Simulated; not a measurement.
# Run report: CH$_{11}$NOSi$_{2}$, nudged elastic band (part 1 of 2)

System: CH$_{11}$NOSi$_{2}$.
Method: RKS revPBE/6-31G*.

It belongs to a series of runs on one base structure; here: band between the two ends. Figures and captions count atoms from 1; the log counts them from 0 in places.

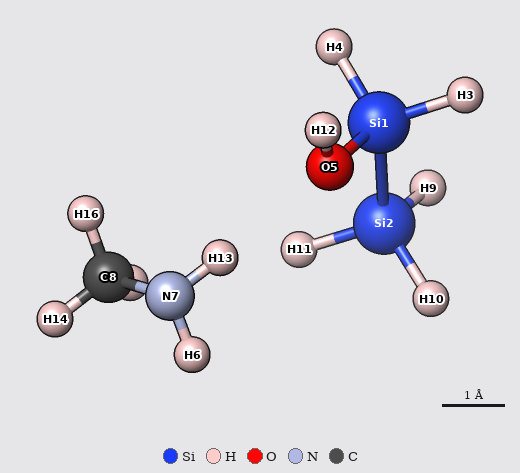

Figure 1. The input geometry (ball-and-stick view, seen at a tilt; atoms are numbered from 1 in the order of the input).

**Summary**

```tsv
quantity	value
outcome	converged
highest image above the start	1.326 eV
highest image above the end	1.841 eV
hardware	2 threads of Intel Xeon (Sapphire Rapids), 16 GiB of memory available, shared host
wall time	8.2 min (CPU time 16 min)
peak memory	0.18 GiB
```

**Notes**

Whether the highest image is a saddle point, and of what order, was not checked.

**Input**
```yaml
crystal:
  periodic: [false, false, false]
  atoms:
    - { symbol: Si, position_ang: [-0.797898, 0.159143, -2.215922] }
    - { symbol: Si, position_ang: [-0.505831, -2.051414, -1.458173] }
    - { symbol: H, position_ang: [-0.547765, 0.24131, -3.702512] }
    - { symbol: H, position_ang: [-2.223429, 0.604523, -1.994519] }
    - { symbol: O, position_ang: [0.305498, 1.118514, -1.346053] }
    - { symbol: H, position_ang: [2.137252, 0.43256, 1.888253] }
    - { symbol: "N", position_ang: [1.398547, 1.145096, 1.817238] }
    - { symbol: C, position_ang: [0.290894, 0.765404, 2.713726] }
    - { symbol: H, position_ang: [-1.453047, -2.948375, -2.207323] }
    - { symbol: H, position_ang: [0.896564, -2.531273, -1.706436] }
    - { symbol: H, position_ang: [-0.802948, -2.171475, 0.010133] }
    - { symbol: H, position_ang: [0.271803, 2.070536, -1.565209] }
    - { symbol: H, position_ang: [1.068761, 1.095636, 0.84392] }
    - { symbol: H, position_ang: [0.642607, 0.795818, 3.760889] }
    - { symbol: H, position_ang: [-0.162908, -0.239535, 2.541521] }
    - { symbol: H, position_ang: [-0.518002, 1.513532, 2.620569] }
basis:
  gaussian: { orbitals: "6-31G*" }
hamiltonian:
  xc: revpbe
neb:
  order_check: false
  images: 7
  f_tol: 0.05
  max_iterations: 60
  final_atoms:
    - { symbol: Si, position_ang: [-0.63282489, 1.49457086, -1.04414897] }
    - { symbol: Si, position_ang: [0.38361766, -3.27379636, -0.28388442] }
    - { symbol: H, position_ang: [-0.15212309, 0.65289501, -2.19483503] }
    - { symbol: H, position_ang: [-2.09721424, 1.37970331, -0.77189721] }
    - { symbol: O, position_ang: [-0.4737593, 3.14220299, -1.40236424] }
    - { symbol: H, position_ang: [0.58288861, -2.95052375, 1.1671249] }
    - { symbol: "N", position_ang: [0.2213096, 0.83736086, 0.32457604] }
    - { symbol: C, position_ang: [-0.03085206, 1.18820408, 1.72766532] }
    - { symbol: H, position_ang: [-1.01201983, -2.92138862, -0.69837644] }
    - { symbol: H, position_ang: [1.37056658, -2.49952451, -1.1062117] }
    - { symbol: H, position_ang: [0.61360061, -4.74135036, -0.49827167] }
    - { symbol: H, position_ang: [0.41967337, 3.39626654, -1.70457359] }
    - { symbol: H, position_ang: [1.15890162, 0.46514893, 0.16330396] }
    - { symbol: H, position_ang: [0.14951567, 0.31972008, 2.38832266] }
    - { symbol: H, position_ang: [-1.08976648, 1.47692641, 1.84239963] }
    - { symbol: H, position_ang: [0.5885842, 2.03358453, 2.09127276] }
  initial_path:
    images:
      - { positions_ang: [[-0.797898, 0.159143, -2.215922], [-0.505831, -2.051414, -1.458173], [-0.547765, 0.24131, -3.702512], [-2.223429, 0.604523, -1.994519], [0.305498, 1.118514, -1.346053], [2.137252, 0.43256, 1.888253], [1.398547, 1.145096, 1.817238], [0.290894, 0.765404, 2.713726], [-1.453047, -2.948375, -2.207323], [0.896564, -2.531273, -1.706436], [-0.802948, -2.171475, 0.010133], [0.271803, 2.070536, -1.565209], [1.068761, 1.095636, 0.84392], [0.642607, 0.795818, 3.760889], [-0.162908, -0.239535, 2.541521], [-0.518002, 1.513532, 2.620569]] }
      - { positions_ang: [[-0.72560705, 0.27372221, -1.92172332], [-0.35036093, -2.01155333, -1.29898176], [-0.71759996, 0.2573021, -3.35445885], [-2.05271643, 0.81214737, -1.59396861], [0.42847698, 1.20565151, -1.39479475], [1.79325959, 0.17154181, 1.51304423], [1.17542412, 1.01460713, 1.57068374], [0.16277934, 0.73792687, 2.55419861], [-1.35754831, -2.8275115, -2.02084006], [0.9830463, -2.46976084, -1.69968723], [-0.53825679, -2.32236446, 0.09778215], [0.41662697, 1.98064337, -1.78847116], [1.13124, 1.12908496, 0.84804119], [0.58643866, 0.70575234, 3.55420239], [-0.37660351, -0.20156478, 2.41318207], [-0.55850098, 1.54437522, 2.52189336]] }
      - { positions_ang: [[-0.6533161, 0.38830141, -1.62752463], [-0.19489086, -1.97169266, -1.13979053], [-0.88743492, 0.2732942, -3.0064057], [-1.88200386, 1.01977174, -1.19341821], [0.55145597, 1.29278902, -1.44353649], [1.44926717, -0.08947638, 1.13783547], [0.95230123, 0.88411827, 1.32412947], [0.03466468, 0.71044974, 2.39467121], [-1.26204963, -2.70664799, -1.83435713], [1.06952859, -2.40824867, -1.69293846], [-0.27356557, -2.47325392, 0.1854313], [0.56145094, 1.89075075, -2.01173333], [1.193719, 1.16253392, 0.85216237], [0.53027032, 0.61568669, 3.34751579], [-0.59029901, -0.16359455, 2.28484315], [-0.59899996, 1.57521844, 2.42321773]] }
      - { positions_ang: [[-0.58102515, 0.50288062, -1.33332595], [-0.03942078, -1.93183198, -0.98059929], [-1.05726988, 0.2892863, -2.65835256], [-1.71129129, 1.22739612, -0.79286782], [0.67443495, 1.37992652, -1.49227824], [1.10527476, -0.35049458, 0.7626267], [0.72917835, 0.7536294, 1.07757521], [-0.09344998, 0.68297261, 2.23514382], [-1.16655094, -2.58578449, -1.64787419], [1.15601089, -2.34673651, -1.68618969], [-0.00887436, -2.62414338, 0.27308045], [0.70627491, 1.80085812, -2.23499549], [1.25619799, 1.19598287, 0.85628356], [0.47410198, 0.52562103, 3.14082918], [-0.80399452, -0.12562433, 2.15650422], [-0.63949893, 1.60606166, 2.32454209]] }
      - { positions_ang: [[-0.50873419, 0.61745983, -1.03912727], [0.11604929, -1.89197131, -0.82140805], [-1.22710485, 0.3052784, -2.31029941], [-1.54057872, 1.43502049, -0.39231742], [0.79741394, 1.46706403, -1.54101998], [0.76128234, -0.61151277, 0.38741793], [0.50605547, 0.62314053, 0.83102094], [-0.22156464, 0.65549548, 2.07561643], [-1.07105225, -2.46492098, -1.46139126], [1.24249318, -2.28522434, -1.67944093], [0.25581685, -2.77503283, 0.3607296], [0.85109888, 1.71096549, -2.45825765], [1.31867699, 1.22943183, 0.86040474], [0.41793365, 0.43555537, 2.93414257], [-1.01769002, -0.0876541, 2.0281653], [-0.67999791, 1.63690487, 2.22586645]] }
      - { positions_ang: [[-0.53975687, 0.83673759, -1.04038269], [0.18294138, -2.23742757, -0.68702715], [-0.95835941, 0.39218256, -2.28143332], [-1.6797376, 1.42119119, -0.48721237], [0.47962063, 1.88584877, -1.50635604], [0.71668391, -1.19626551, 0.58234467], [0.434869, 0.67669562, 0.70440972], [-0.1738865, 0.78867263, 1.98862865], [-1.05629415, -2.57903789, -1.27063755], [1.27451153, -2.33879939, -1.53613362], [0.34526279, -3.26661222, 0.14597928], [0.7432425, 2.13229076, -2.26983664], [1.27873315, 1.03836111, 0.68612955], [0.35082915, 0.40659655, 2.79768759], [-1.03570914, 0.30349103, 1.98172388], [-0.36285238, 1.73607479, 2.19221803]] }
      - { positions_ang: [[-0.57077954, 1.05601535, -1.04163812], [0.24983347, -2.58288384, -0.55264624], [-0.68961397, 0.47908671, -2.25256722], [-1.81889648, 1.4073619, -0.58210732], [0.16182732, 2.30463351, -1.47169211], [0.67208547, -1.78101826, 0.77727142], [0.36368253, 0.7302507, 0.57779849], [-0.12620835, 0.92184978, 1.90164087], [-1.04153604, -2.6931548, -1.07988385], [1.30652988, -2.39237443, -1.39282631], [0.43470873, -3.7581916, -0.06877103], [0.63538612, 2.55361602, -2.08141562], [1.2387893, 0.84729038, 0.51185435], [0.28372466, 0.37763773, 2.66123262], [-1.05372825, 0.69463615, 1.93528246], [-0.04570685, 1.8352447, 2.15856961]] }
      - { positions_ang: [[-0.60180222, 1.27529311, -1.04289355], [0.31672557, -2.9283401, -0.41826533], [-0.42086853, 0.56599086, -2.22370113], [-1.95805536, 1.3935326, -0.67700226], [-0.15596599, 2.72341825, -1.43702817], [0.62748704, -2.36577101, 0.97219816], [0.29249607, 0.78380578, 0.45118727], [-0.07853021, 1.05502693, 1.8146531], [-1.02677793, -2.80727171, -0.88913015], [1.33854823, -2.44594947, -1.24951901], [0.52415467, -4.24977098, -0.28352135], [0.52752974, 2.97494128, -1.89299461], [1.19884546, 0.65621966, 0.33757916], [0.21662016, 0.3486789, 2.52477764], [-1.07174737, 1.08578128, 1.88884105], [0.27143867, 1.93441461, 2.12492118]] }
      - { positions_ang: [[-0.63282489, 1.49457086, -1.04414897], [0.38361766, -3.27379636, -0.28388442], [-0.15212309, 0.65289501, -2.19483503], [-2.09721424, 1.37970331, -0.77189721], [-0.4737593, 3.14220299, -1.40236424], [0.58288861, -2.95052375, 1.1671249], [0.2213096, 0.83736086, 0.32457604], [-0.03085206, 1.18820408, 1.72766532], [-1.01201983, -2.92138862, -0.69837644], [1.37056658, -2.49952451, -1.1062117], [0.61360061, -4.74135036, -0.49827167], [0.41967337, 3.39626654, -1.70457359], [1.15890162, 0.46514893, 0.16330396], [0.14951567, 0.31972008, 2.38832266], [-1.08976648, 1.47692641, 1.84239963], [0.5885842, 2.03358453, 2.09127276]] }
```

Command:
```bash
dft run input.yaml --threads 2 --pin off --max-ram 3072MiB --backend cpu --events-out ev --progress --plain --runs-dir out
```

**Output**
```
Engine: dft, x86_64-unknown-linux-gnu
Functional definition: revPBE
  parameter kappa = 1.245
  parameter beta = 0.06672455060314922
  exchange = pbe_x(kappa = kappa, mu = beta*pi^2/3)
  correlation = pbe_c(beta = beta)
1394 factors; their error is unknown
mean field evaluation 1: about -20491.9993 eV, gradient 7.4e1 eV
mean field evaluation 2: about -20411.9691 eV, gradient 1.7e2 eV
mean field evaluation 4: about -20502.7359 eV, gradient 1.2e1 eV
mean field evaluation 8: about -20503.0486 eV, gradient 1.3e-1 eV
mean field evaluation 16: about -20502.9383 eV, gradient 3.2e-3 eV
mean field -20502.93826411 eV, -753.4690838154 hartree, gradient 3.6e-5 eV, S^2 0.000000; 0 other end points of the search recorded, 0 dependent functions left out
the calculation of the forces begins
reference -20502.93832010 eV, -753.4690858731 hartree; 30, 30 occupied and 75, 75 virtual orbitals, 1394 factors
1394 factors; their error is unknown
mean field evaluation 32: about -20503.4540 eV, gradient 4.9e-2 eV
mean field -20503.45397447 eV, -753.4880358215 hartree, gradient 2.2e-5 eV, S^2 0.000000; 0 other end points of the search recorded, 0 dependent functions left out
[... from here on the field's lines of each further geometry are left out, up to the last ...]
NEB iter   1: max|band force component| = 6.927e1 eV/Å  barrier→ = 14.3611 eV  barrier← = 14.8768 eV  Δτ_max = 0.2000 Å  (275 SCF iters)
NEB iter   2: max|band force component| = 8.390e0 eV/Å  barrier→ = 1.9318 eV  barrier← = 2.4475 eV  Δτ_max = 0.2000 Å  (239 SCF iters)
NEB iter   3: max|band force component| = 1.063e1 eV/Å  barrier→ = 1.9091 eV  barrier← = 2.4248 eV  Δτ_max = 0.1031 Å  (210 SCF iters)
NEB iter   4: max|band force component| = 2.573e0 eV/Å  barrier→ = 0.9586 eV  barrier← = 1.4743 eV  Δτ_max = 0.2000 Å  (206 SCF iters)
NEB iter   5: max|band force component| = 6.993e-1 eV/Å  barrier→ = 0.9492 eV  barrier← = 1.4649 eV  Δτ_max = 0.2000 Å  (203 SCF iters)
NEB iter   6: max|band force component| = 1.240e0 eV/Å  barrier→ = 0.7228 eV  barrier← = 1.2385 eV  Δτ_max = 0.1017 Å  (201 SCF iters)
NEB iter   7: max|band force component| = 1.023e0 eV/Å  barrier→ = 0.6021 eV  barrier← = 1.1178 eV  Δτ_max = 0.1001 Å  (204 SCF iters)
NEB iter   8: max|band force component| = 5.558e-1 eV/Å  barrier→ = 0.4793 eV  barrier← = 0.9950 eV  CI = image 4  Δτ_max = 0.1987 Å  (205 SCF iters)
NEB iter   9: max|band force component| = 1.403e0 eV/Å  barrier→ = 1.0728 eV  barrier← = 1.5885 eV  CI = image 4  Δτ_max = 0.1003 Å  (203 SCF iters)
NEB iter  10: max|band force component| = 1.478e0 eV/Å  barrier→ = 1.1486 eV  barrier← = 1.6644 eV  CI = image 4  Δτ_max = 0.2000 Å  (203 SCF iters)
NEB iter  11: max|band force component| = 1.408e0 eV/Å  barrier→ = 1.4243 eV  barrier← = 1.9400 eV  CI = image 4  Δτ_max = 0.2000 Å  (198 SCF iters)
NEB iter  12: max|band force component| = 1.088e0 eV/Å  barrier→ = 1.5584 eV  barrier← = 2.0741 eV  CI = image 4  Δτ_max = 0.2000 Å  (203 SCF iters)
NEB iter  13: max|band force component| = 9.039e-1 eV/Å  barrier→ = 1.6021 eV  barrier← = 2.1178 eV  CI = image 4  Δτ_max = 0.1996 Å  (202 SCF iters)
NEB iter  14: max|band force component| = 8.554e-1 eV/Å  barrier→ = 1.5503 eV  barrier← = 2.0660 eV  CI = image 4  Δτ_max = 0.2000 Å  (205 SCF iters)
NEB iter  15: max|band force component| = 8.086e-1 eV/Å  barrier→ = 1.4919 eV  barrier← = 2.0076 eV  CI = image 4  Δτ_max = 0.2000 Å  (205 SCF iters)
NEB iter  16: max|band force component| = 5.809e-1 eV/Å  barrier→ = 1.4595 eV  barrier← = 1.9752 eV  CI = image 4  Δτ_max = 0.2000 Å  (202 SCF iters)
NEB iter  17: max|band force component| = 5.721e-1 eV/Å  barrier→ = 1.4144 eV  barrier← = 1.9301 eV  CI = image 4  Δτ_max = 0.2000 Å  (204 SCF iters)
NEB iter  18: max|band force component| = 6.808e-1 eV/Å  barrier→ = 1.3774 eV  barrier← = 1.8931 eV  CI = image 4  Δτ_max = 0.2000 Å  (207 SCF iters)
NEB iter  19: max|band force component| = 1.347e0 eV/Å  barrier→ = 1.3538 eV  barrier← = 1.8695 eV  CI = image 4  Δτ_max = 0.1005 Å  (207 SCF iters)
NEB iter  20: max|band force component| = 1.162e0 eV/Å  barrier→ = 1.3448 eV  barrier← = 1.8605 eV  CI = image 4  Δτ_max = 0.0999 Å  (200 SCF iters)
NEB iter  21: max|band force component| = 1.215e0 eV/Å  barrier→ = 1.3403 eV  barrier← = 1.8560 eV  CI = image 4  Δτ_max = 0.2000 Å  (207 SCF iters)
NEB iter  22: max|band force component| = 5.979e-1 eV/Å  barrier→ = 1.3378 eV  barrier← = 1.8535 eV  CI = image 4  Δτ_max = 0.1990 Å  (210 SCF iters)
NEB iter  23: max|band force component| = 2.864e-1 eV/Å  barrier→ = 1.3352 eV  barrier← = 1.8509 eV  CI = image 4  Δτ_max = 0.2000 Å  (209 SCF iters)
NEB iter  24: max|band force component| = 6.127e-1 eV/Å  barrier→ = 1.3308 eV  barrier← = 1.8466 eV  CI = image 4  Δτ_max = 0.1005 Å  (203 SCF iters)
NEB iter  25: max|band force component| = 4.804e-1 eV/Å  barrier→ = 1.3284 eV  barrier← = 1.8441 eV  CI = image 4  Δτ_max = 0.1007 Å  (202 SCF iters)
NEB iter  26: max|band force component| = 2.203e-1 eV/Å  barrier→ = 1.3278 eV  barrier← = 1.8435 eV  CI = image 4  Δτ_max = 0.1003 Å  (208 SCF iters)
NEB iter  27: max|band force component| = 3.761e-1 eV/Å  barrier→ = 1.3272 eV  barrier← = 1.8429 eV  CI = image 4  Δτ_max = 0.0501 Å  (210 SCF iters)
NEB iter  28: max|band force component| = 2.644e-1 eV/Å  barrier→ = 1.3268 eV  barrier← = 1.8425 eV  CI = image 4  Δτ_max = 0.0501 Å  (210 SCF iters)
NEB iter  29: max|band force component| = 1.708e-1 eV/Å  barrier→ = 1.3267 eV  barrier← = 1.8424 eV  CI = image 4  Δτ_max = 0.0501 Å  (213 SCF iters)
NEB iter  30: max|band force component| = 9.507e-2 eV/Å  barrier→ = 1.3265 eV  barrier← = 1.8422 eV  CI = image 4  Δτ_max = 0.0500 Å  (209 SCF iters)
NEB iter  31: max|band force component| = 1.062e-1 eV/Å  barrier→ = 1.3262 eV  barrier← = 1.8419 eV  CI = image 4  Δτ_max = 0.0501 Å  (211 SCF iters)
NEB iter  32: max|band force component| = 1.386e-1 eV/Å  barrier→ = 1.3261 eV  barrier← = 1.8418 eV  CI = image 4  Δτ_max = 0.0250 Å  (214 SCF iters)
NEB iter  33: max|band force component| = 1.118e-1 eV/Å  barrier→ = 1.3260 eV  barrier← = 1.8417 eV  CI = image 4  Δτ_max = 0.0250 Å  (216 SCF iters)
NEB iter  34: max|band force component| = 7.200e-2 eV/Å  barrier→ = 1.3259 eV  barrier← = 1.8416 eV  CI = image 4  Δτ_max = 0.0250 Å  (213 SCF iters)
NEB iter  35: max|band force component| = 5.891e-2 eV/Å  barrier→ = 1.3259 eV  barrier← = 1.8416 eV  CI = image 4  Δτ_max = 0.0502 Å  (203 SCF iters)
NEB iter  36: max|band force component| = 6.779e-2 eV/Å  barrier→ = 1.3258 eV  barrier← = 1.8415 eV  CI = image 4  Δτ_max = 0.0502 Å  (199 SCF iters)
NEB iter  37: max|band force component| = 7.106e-2 eV/Å  barrier→ = 1.3258 eV  barrier← = 1.8415 eV  CI = image 4  Δτ_max = 0.0250 Å  (205 SCF iters)
NEB iter  38: max|band force component| = 6.860e-2 eV/Å  barrier→ = 1.3258 eV  barrier← = 1.8415 eV  CI = image 4  Δτ_max = 0.0251 Å  (199 SCF iters)
NEB iter  39: max|band force component| = 5.759e-2 eV/Å  barrier→ = 1.3258 eV  barrier← = 1.8415 eV  CI = image 4  Δτ_max = 0.0250 Å  (201 SCF iters)
```
